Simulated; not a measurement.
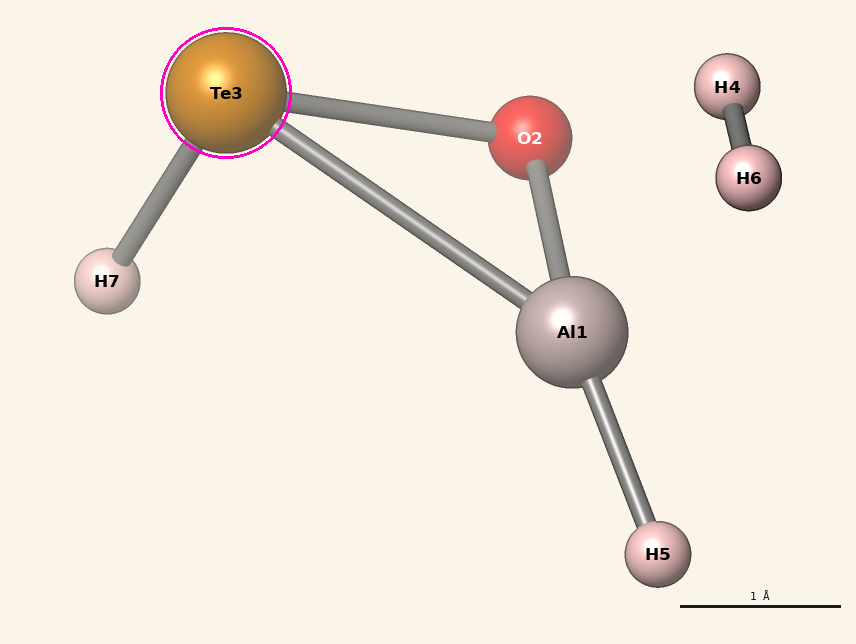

Orthographic view. Distant atoms are faded towards the background colour. State: charge +1, singlet. Computed geometry: PBE-D4/def2-SVP optimisation. No frequency run is at hand to confirm it as a minimum.

Q: Name the neighbours of the circled atom.

A: The circled atom is Te3; it is bonded to Al1, O2, H7.

Q: Which atom is nearest the viewer?

A: H6, 1.6 Å in front of the mean position.

Q: Of Al1 and O2, which is nearer the viewer?

A: Al1; the bond to O2 points away from the viewer, so it looks shorter than its 1.74 Å.

Q: Which two atoms are farthest apart in space?

A: H6 and H7, 5.04 Å.

The run behind this (7 atoms in its input) took 7 s on 2 threads of AMD EPYC 9R45. The host was shared, so the time is rough. The program was a development build.
